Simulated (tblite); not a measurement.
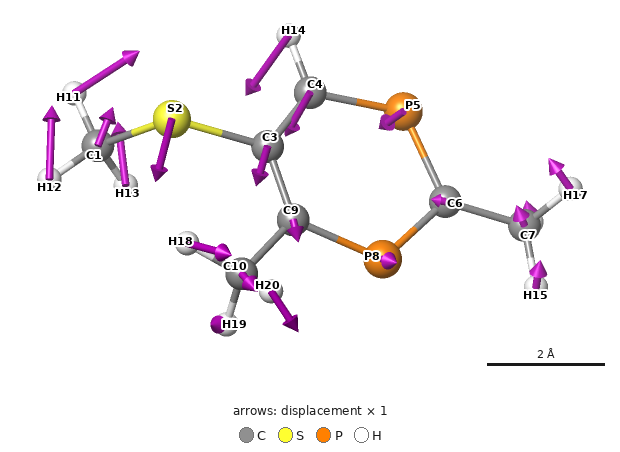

A relaxation of C$_{7}$H$_{10}$P$_{2}$S. The starting structure is drawn; purple arrows show the displacements, at their true length. The two geometries are superimposed by the best rigid fit.

A ball-and-stick model, seen at a tilt.

The calculation used tblite, GFN2-xTB geometry optimisation, gas phase. 

### Describe the change and its energy.

The largest moves after the best rigid fit, 1.46 Å, are those of H atoms. Largest moves by element: H 1.46 Å, S 1.19 Å, C 1.01 Å, P 0.72 Å. Among the contacts that change: C–H 1.120 → 1.089 Å, C–C 1.373 → 1.395 Å, C–C 1.490 → 1.510 Å, C–S 1.804 → 1.786 Å. Among the angles between lasting bonds that change: P–C–P 110.5° → 128.6°, C–P–C 118.6° → 104.0°, C–P–C 117.4° → 105.6°. Groups turn about C–S by about 90°, C–C by about 55°, C–S by about 50°. The energy falls by 27.2 kcal/mol in 241 geometry steps.

Time and hardware: the GFN2-xTB geometry optimisation behind this (20 atoms in its input) took 5 s of wall time on one thread of Intel Xeon Platinum 8259CL, with a peak memory of 0.18 GiB. The host was shared, so the time is rough.
